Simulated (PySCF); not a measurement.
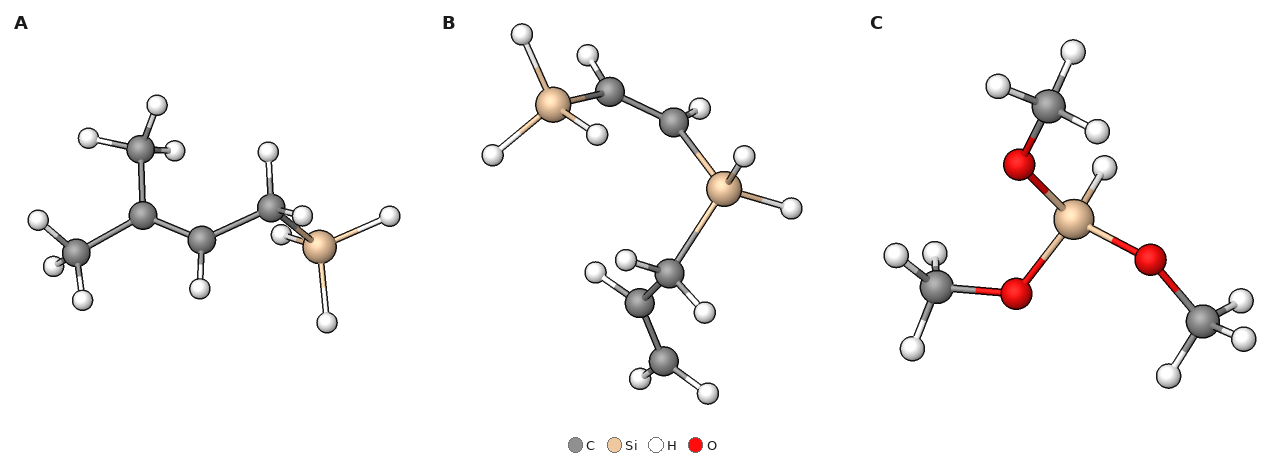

Figure drawn from computed geometries.

Question: Which panel belongs to which SMILES?
(1) CO[SiH](OC)OC
(2) C=CC[SiH2]/C=C\[SiH3]
(3) CC(C)=CC[SiH3]

Answer: A is (3), B is (2), C is (1).

Run times: 3 timed runs behind this (inputs of 17 to 19 atoms) took 42 s to 2.3 min of wall time each, on one thread (processor not recorded).
